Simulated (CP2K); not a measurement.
# Core excitations of acetyl chloride at the C K edge

The C K edge of one free molecule of acetyl chloride (C₂H₃ClO), computed by linear-response time-dependent DFT in CP2K (PBE with 45 % exact exchange, aug-pc-1 basis) at a relaxed geometry; the core level is corrected by the GW2X method. Each line is drawn as a Gaussian of 0.5 eV full width. Dashed lines mark the ionisation thresholds.

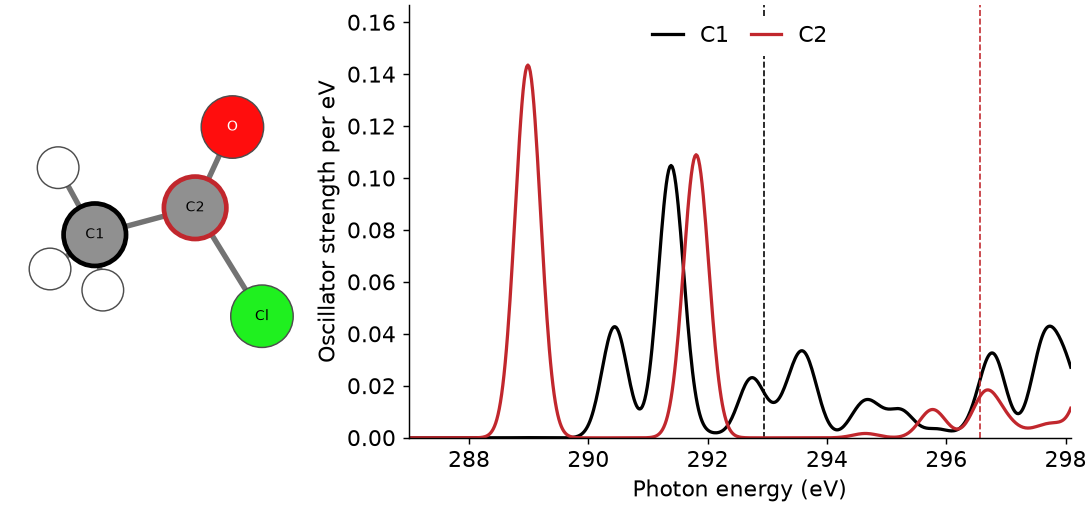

The first maxima lie at 289.0 eV for C2 (bonded to C, Cl and O) and 290.4 eV for C1 (bonded to C and three H). The level of C2 is the deepest: its ionisation energy, 296.6 eV, exceeds that of C1 by 3.6 eV. C 1s lines computed in this way lie anywhere from about right to 2.5 eV too high, depending on the molecule; vibrations are left out. Lines above the threshold stand for a continuum and depend on the basis set.

Run time: 28 s on 2 threads of Intel Xeon Platinum 8259CL at 2.50GHz (Skylake/Cascade Lake), shared host (CP2K, core-level spectrum, PBEh(45%), all-electron, C2H3ClO, 7 atoms, basis aug-pc-1).
